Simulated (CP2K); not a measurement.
# The C K edge of ethylene in the gas phase

The C K edge of one free molecule of ethylene (C₂H₄), computed by linear-response time-dependent DFT in CP2K (PBE with 45 % exact exchange, aug-cc-pVTZ basis) at a relaxed geometry; the core level is corrected by the GW2X method. Each line is drawn as a Gaussian of 0.5 eV full width. The dashed line marks the ionisation threshold.

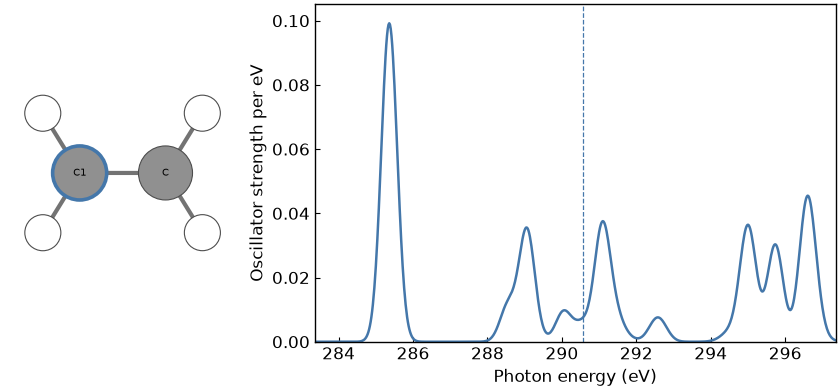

The first maximum lies at 285.4 eV, 5.2 eV below the threshold at 290.6 eV. C1 stands for two atoms with the same bonds; the curves are for one atom. C 1s lines computed in this way lie anywhere from about right to 2.5 eV too high, depending on the molecule; vibrations are left out. Lines above the threshold stand for a continuum and depend on the basis set.

Measured cost: 14 s on 2 threads of Arm Neoverse V2, shared host (CP2K, core-level spectrum, PBEh(45%), all-electron, C2H4, 6 atoms, basis aug-cc-pVTZ).
